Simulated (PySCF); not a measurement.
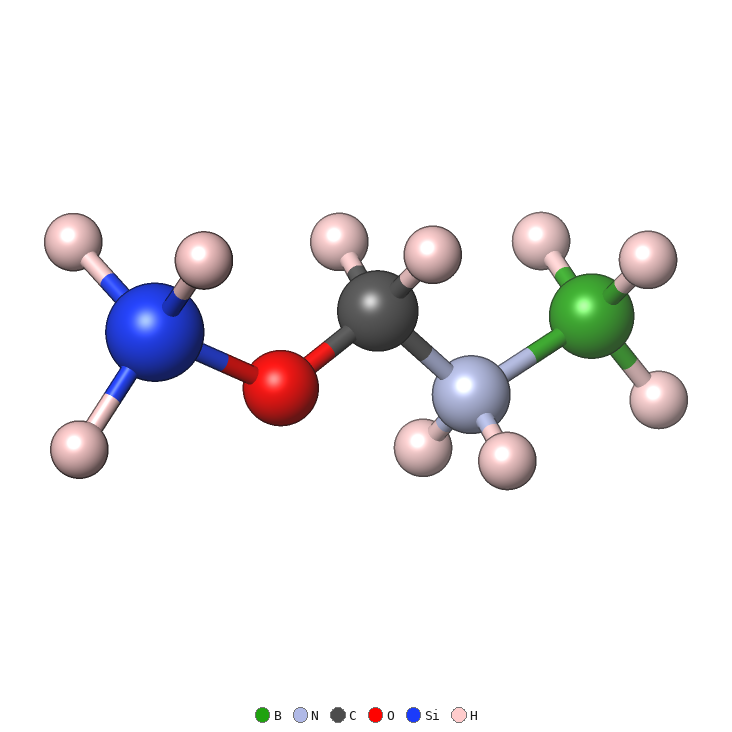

Simulated data, not a measurement (program: PySCF).

The picture shows a molecular structure as a ball-and-stick model. Every bond is drawn as one stick, whatever its order.

> Count the atoms of each element.

CH10BNOSi, 15 atoms: 1 carbon, 10 hydrogen, 1 boron, 1 nitrogen, 1 oxygen and 1 silicon.

> Describe its rings.

It has no ring.

> Name some functional groups or characteristic bonds that it holds.

Among them: Si–H bond, Si–O bond, B–H bond.

> How many bonds of each kind are drawn?

3 B–H, 3 Si–H, 2 N–H, 2 C–H, 1 B–N, 1 C–N, 1 C–O, 1 O–Si.

Timing: the PBE0-D3(BJ)/def2-SVP geometry optimisation behind this (15 atoms in its input) took 40 s of wall time on one thread of Arm Neoverse V1, with a peak memory of 0.51 GiB. The host was shared with other jobs, which can slow a run.
